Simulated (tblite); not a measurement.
# C3H4ClF (SMILES C=C(Cl)CF): IPEA1-xTB

What is the vertical ionisation energy of C3H4ClF at IPEA1-xTB? 

Program for the calculation: tblite 0.8.0.

18 further runs of the same task are left out: 18 set aside as unsound or not needed.

## (1) The system as given

C3H4ClF: 9 atoms, total charge 0, spin state singlet. As SMILES, `C=C(Cl)CF`. The shape is that of a GFN2-xTB optimisation. This is one conformer, not always the lowest.

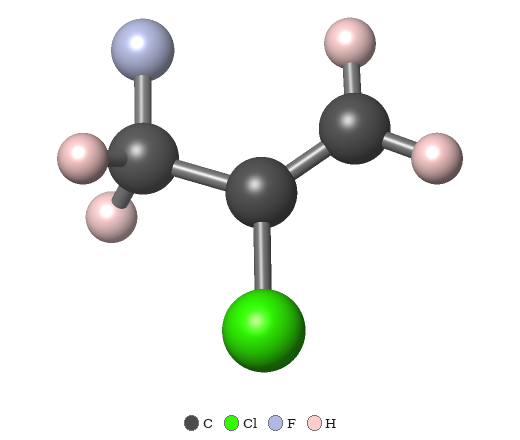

The structure, seen from a chosen angle (carbon dark grey, chlorine green, fluorine light blue, hydrogen pink).

## (2) Energy and forces at IPEA1-xTB

Input file script.py:

```python
# IPEA1-xTB energy and gradient
import json
import numpy as np
from tblite.interface import Calculator

symbols = ["C", "C", "Cl", "C", "F", "H", "H", "H", "H"]
numbers = np.array([6, 6, 17, 6, 9, 1, 1, 1, 1])
positions = np.array([  # bohr
    [0.958072, 1.648484, -1.846546],
    [0.949285, -0.139273, -0.111040],
    [3.670642, -1.749886, 0.744458],
    [-1.312018, -1.035381, 1.346279],
    [-3.447711, 0.230377, 0.631528],
    [-0.766926, 2.607935, -2.330146],
    [2.652004, 2.198432, -2.821645],
    [-1.649315, -3.052116, 1.010248],
    [-1.054033, -0.708572, 3.376846],
])

calc = Calculator("IPEA1-xTB", numbers, positions, charge=0, uhf=0)
calc.set("accuracy", 0.1)
calc.add("spin-polarization", 1.0)
result = calc.singlepoint()

print(f"Energy: {result.get('energy') * 627.5095:.8f} kcal/mol")
eps = np.atleast_2d(result.get("orbital-energies")) * 27.211386
occ = np.atleast_2d(result.get("orbital-occupations"))
filled = occ.sum(axis=0) if eps.shape[0] == 1 else occ[0]
homo = np.nonzero(filled > 0.5)[0].max()
print(f"HOMO {eps[0, homo]:.4f} eV")
if homo + 1 < eps.shape[1]:
    print(f"LUMO {eps[0, homo + 1]:.4f} eV, gap {eps[0, homo + 1] - eps[0, homo]:.4f} eV")
mu = result.get("dipole") * 2.541746
print(f"Dipole moment: {np.linalg.norm(mu):.4f} D, components " + " ".join(f"{c:.4f}" for c in mu))
q = result.get("charges")
g = result.get("gradient")
print("atom     charge      dE/dx        dE/dy        dE/dz   (Eh/bohr)")
for i, s in enumerate(symbols):
    print(f"{s:<2}{i + 1:<3} {q[i]:9.4f} {g[i, 0]:12.7f} {g[i, 1]:12.7f} {g[i, 2]:12.7f}")
print(f"gradient norm {np.linalg.norm(g):.6f} Eh/bohr")
out = {k: np.asarray(result.get(k)).tolist() for k in ("energy", "gradient", "charges", "dipole", "orbital-energies", "orbital-occupations")}
out.update(symbols=symbols, positions=(positions * 0.529177210903).tolist())
json.dump(out, open("results.json", "w"))
```

The run is started by

```
$ python script.py
```

Log:

```text
------------------------------------------------------------
  cycle        total energy    energy error   density error
------------------------------------------------------------
      1     -19.15941525204  -1.9365817E+01   3.3097603E-01
      2     -19.16911452732  -9.6992753E-03   2.1009358E-01
      3     -18.94459003565   2.2452449E-01   1.9096548E-01
      4     -19.21891113463  -2.7432110E-01   3.0931692E-02
      5     -19.22861142506  -9.7002904E-03   5.0262787E-03
      6     -19.22880508031  -1.9365525E-04   1.7354966E-03
      7     -19.22882683233  -2.1752019E-05   2.7365811E-04
      8     -19.22882704368  -2.1134775E-07   1.2690314E-04
      9     -19.22882716679  -1.2311365E-07   2.3489685E-05
     10     -19.22882716834  -1.5495978E-09   1.9787139E-06
------------------------------------------------------------

 total:                                   0.013 sec
Energy: -12066.27172199 kcal/mol
HOMO -11.8925 eV
LUMO -6.0197 eV, gap 5.8728 eV
Dipole moment: 0.1344 D, components -0.1157 0.0680 0.0076
atom     charge      dE/dx        dE/dy        dE/dz   (Eh/bohr)
C 1     -0.0491   -0.0025708    0.0061881   -0.0052098
C 2      0.0590   -0.0019245    0.0083543   -0.0075991
Cl3     -0.1356    0.0177640   -0.0101044    0.0051396
C 4      0.0919   -0.0107857    0.0053599   -0.0027604
F 5     -0.2023   -0.0001203   -0.0025966    0.0026158
H 6      0.0500    0.0013816   -0.0035076    0.0030157
H 7      0.0549   -0.0029743   -0.0029670    0.0036141
H 8      0.0655   -0.0008828   -0.0024974   -0.0016185
H 9      0.0656    0.0001127    0.0017708    0.0028026
gradient norm 0.029804 Eh/bohr
```

Wall time 0.2 s (1 thread of Intel Xeon at 2.70GHz, shared host).

## (3) The doublet cation, same level

Input file calc.py:

```python
import json
import numpy as np
from ase import Atoms
from ase.units import Bohr
from tblite.ase import TBLite
from ase.units import kcal, mol as mol_
from ase.units import Debye

system = Atoms(["C", "C", "Cl", "C", "F", "H", "H", "H", "H"], positions=Bohr * np.array([
    [0.958072, 1.648484, -1.846546],
    [0.949285, -0.139273, -0.111040],
    [3.670642, -1.749886, 0.744458],
    [-1.312018, -1.035381, 1.346279],
    [-3.447711, 0.230377, 0.631528],
    [-0.766926, 2.607935, -2.330146],
    [2.652004, 2.198432, -2.821645],
    [-1.649315, -3.052116, 1.010248],
    [-1.054033, -0.708572, 3.376846],
]))
start = system.get_positions()

system.calc = TBLite(
    method="IPEA1-xTB",
    charge=1,
    multiplicity=2,
    accuracy=0.1,
    spin_polarization=1.0,
)
print(f"Potential energy: {system.get_potential_energy() / (kcal / mol_):.6f} kcal/mol")
print(f"Dipole: {np.linalg.norm(system.get_dipole_moment()) / Debye:.4f} D")
for a, q in zip(system, system.get_charges()):
    print(f"{a.symbol}{a.index + 1} {q:+.4f}")
print("Forces (eV/angstrom):")
for a, F in zip(system, system.get_forces()):
    print(f"{a.symbol:<2} {F[0]:11.6f} {F[1]:11.6f} {F[2]:11.6f}")
json.dump(dict(energy=system.get_potential_energy(), forces=system.get_forces().tolist(), dipole=system.get_dipole_moment().tolist(), charges=system.get_charges().tolist(),
               symbols=system.get_chemical_symbols(), start=start.tolist(), final=system.positions.tolist()), open("results.json", "w"))
```

The run is started by

```
$ python calc.py
```

Log:

```text
------------------------------------------------------------
  cycle        total energy    energy error   density error
------------------------------------------------------------
      1     -18.61542174517  -1.8821824E+01   3.3689205E-01
      2     -18.64074218958  -2.5320444E-02   1.8310841E-01
      3     -18.44988747831   1.9085471E-01   2.2138715E-01
      4     -18.67199767703  -2.2211020E-01   6.0676347E-02
      5     -18.68495837765  -1.2960701E-02   2.7151447E-02
      6     -18.68723585827  -2.2774806E-03   2.4512547E-02
      7     -18.68761768317  -3.8182490E-04   2.1618373E-02
      8     -18.68872199364  -1.1043105E-03   9.9829140E-03
      9     -18.68918228627  -4.6029262E-04   3.1225128E-03
     10     -18.68923273840  -5.0452130E-05   1.5295402E-03
     11     -18.68923908523  -6.3468290E-06   5.9474444E-04
     12     -18.68924064721  -1.5619851E-06   1.0470328E-04
     13     -18.68924068368  -3.6467391E-08   7.3122550E-05
     14     -18.68924069967  -1.5989947E-08   1.1091545E-05
     15     -18.68924069986  -1.8689406E-10   7.5066873E-06
     16     -18.68924069999  -1.2962786E-10   3.5449461E-06
     17     -18.68924070003  -4.5698556E-11   2.3722803E-07
------------------------------------------------------------

 total:                                   0.013 sec
Potential energy: -11727.675599 kcal/mol
Dipole: 3.3022 D
C1 +0.0784
C2 +0.1381
Cl3 +0.2003
C4 +0.1129
F5 -0.1337
H6 +0.1460
H7 +0.1532
H8 +0.1521
H9 +0.1526
Forces (eV/angstrom):
C     0.299350    1.697452   -1.731755
C     0.397973   -3.572076    3.367265
Cl   -1.722719    1.248481   -0.759140
C     0.089794    0.674067   -0.694366
F     0.750460   -0.276747    0.088332
H    -0.170474    0.196103   -0.143088
H     0.232004    0.170349   -0.224124
H     0.082916    0.030569    0.153511
H     0.040695   -0.168197   -0.056636
```

It took 0.24 s on 1 thread of Intel Xeon at 2.70GHz, shared host.

## (4) Summary of results

Level: IPEA1-xTB.

```
                                          quantity         value
                     singlet C3H4ClF: total energy  -19.22883 Eh
                    singlet C3H4ClF: dipole moment        0.13 D
                      singlet C3H4ClF: HOMO energy     -11.89 eV
                      singlet C3H4ClF: LUMO energy      -6.02 eV
                    singlet C3H4ClF: HOMO–LUMO gap       5.87 eV
         singlet C3H4ClF: largest force on an atom    1.084 eV/Å
                      doublet cation: total energy  -18.68924 Eh
          doublet cation: largest force on an atom    4.925 eV/Å
vertical ionisation energy (to the doublet cation)     14.683 eV
```

In words: The vertical ionisation energy comes to 14.68 eV (339 kcal/mol). The largest force (singlet C3H4ClF) is 1.08 eV/Å: the shape isn't a stationary point for this species at this level. xTB total energies overstate such differences by several eV unless an empirical shift is taken off; none is applied here. Mulliken charges (doublet cation) run from -0.13 on F5 to +0.20 on Cl3.
